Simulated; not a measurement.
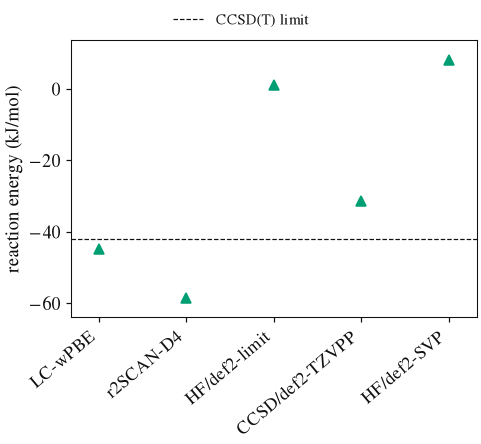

Electronic reaction energy of BSi₂NH₈ (BN([SiH3])[SiH3]) + Cl ([Cl]) [doublet] → BSi₂NH₇ (BN([SiH2])[SiH3]) [doublet] + HCl (Cl) (SMILES in brackets) at several levels (functionals in def2-TZVPP unless a basis is named), isolated molecules at PBE0-D4 triple-zeta geometries, minima by their frequencies, no zero-point or thermal terms. The line is frozen-core CCSD(T) at the basis limit (MP2 extrapolated from triple and quadruple zeta, plus CCSD(T) less MP2 in a smaller set). No dispersion term is added to LC-wPBE. The distance of CCSD/def2-TZVPP and HF/def2-SVP to the limit includes basis error. The limit lies 5.0 kJ/mol from CCSD(T)/def2-TZVPP, so the line itself is uncertain by a part of that.

> What do zero-point energy and temperature add?

Zero-point change −7.2 kJ/mol; at 298.15 K and 1 bar the CCSD(T) limit plus thermal terms gives an enthalpy of reaction of −47.3 and a free energy of −53.0 kJ/mol (harmonic PBE0-D4 modes, ideal gas).

> Give the values.

```tsv
level	kJ/mol	less CCSD(T) limit
LC-wPBE	−44.9	−2.8
r2SCAN-D4	−58.7	−16.6
HF/def2-limit	1.0	43.1
CCSD/def2-TZVPP	−31.3	10.8
HF/def2-SVP	8.2	50.3
CCSD(T) limit	−42.1	0.0
```
